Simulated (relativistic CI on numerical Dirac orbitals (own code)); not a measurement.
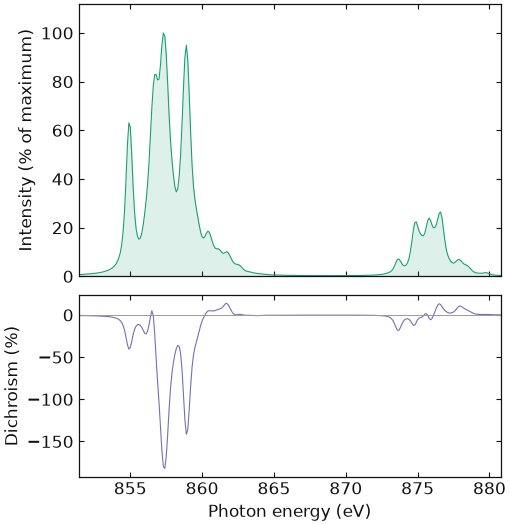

L₂,₃ X-ray absorption of Ni³⁺ (nickel, Z = 28), [Ar] 3d⁷, in a field of D4h symmetry with 10Dq = 14,050, Ds = −860, Dt = −90 cm⁻¹. Multiplet model: relativistic Dirac–Coulomb–Breit theory, one configuration a step, Slater integrals scaled by 0.8, 10 K, Voigt broadening (Lorentzian 0.4 eV, Gaussian 0.3 eV full widths), computed with a radial Dirac CI code. Dichroism is for the ground state at zero temperature, magnetised by an exchange field of 10 meV on Sz.

### Give the peaks, the centroid and the ground-state spin.

The main maxima lie at 854.9 eV (63), 856.7 eV (83), 857.3 eV (100), 858.9 eV (95), 860.4 eV (19), 861.7 eV (10), 873.7 eV (7), 874.9 eV (22), 875.8 eV (24) and 876.6 eV (26), heights in % of the largest; the centroid is at 860.9 eV. The lower edge holds 0.82 of the intensity (branching ratio, edges parted at 870 eV), and the core spin-orbit splitting of the orbitals is 18.1 eV. The ground state has S = 1.50. The circular dichroism (Δm = −1 less Δm = +1) is largest at 857.4 eV, −182 % of the isotropic maximum; its integrals over the lower and upper edge are −0.257 and −0.002 of the sum over the three polarisations. The magnetised ground state has ⟨Lz⟩ = −1.54 and ⟨Sz⟩ = −1.42.

Note: free-ion energies, so absolute edge positions are off by a few eV from solids.
